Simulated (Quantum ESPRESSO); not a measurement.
# Band gap under strain: 1T-SnSSe monolayer

Runs of 1T-SnSSe monolayer, by LDA in Quantum ESPRESSO; each point is a run of its own. Spin–orbit coupling is left out.

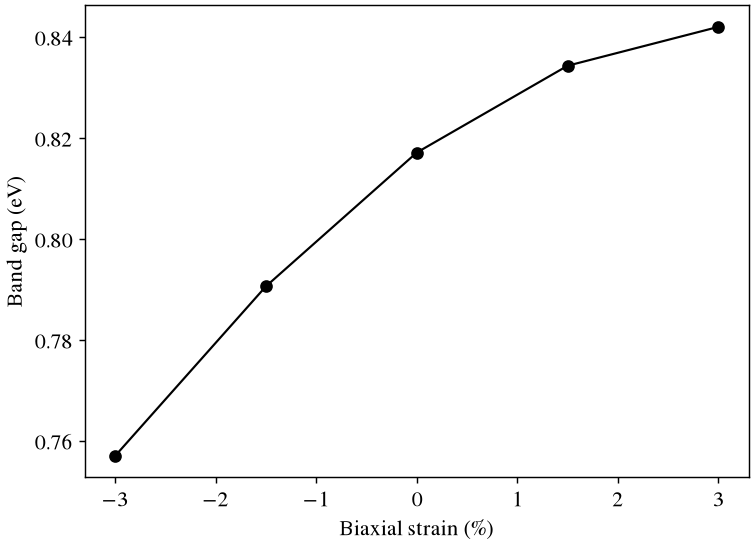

The gap is 0.82 eV in the starting cell, from which the strain counts, 0.76 eV at −3 % and 0.84 eV at +3 %. Among these cells the one at −3 % has the lowest energy, so the starting cell isn't quite the equilibrium of this functional. The gaps are taken between the mesh's k-points, so a finer mesh can make them a little smaller.

Unless a measurement is named, the values are calculated.

Run time: 9.2 min on 2 MPI ranks of Arm Neoverse N1, shared host (Quantum ESPRESSO, whole script of 5 runs, LDA, SnSeS, k-mesh 12×12×1, cutoff 40 Ry).

[This study's Quantum ESPRESSO runs used version 7.5.]
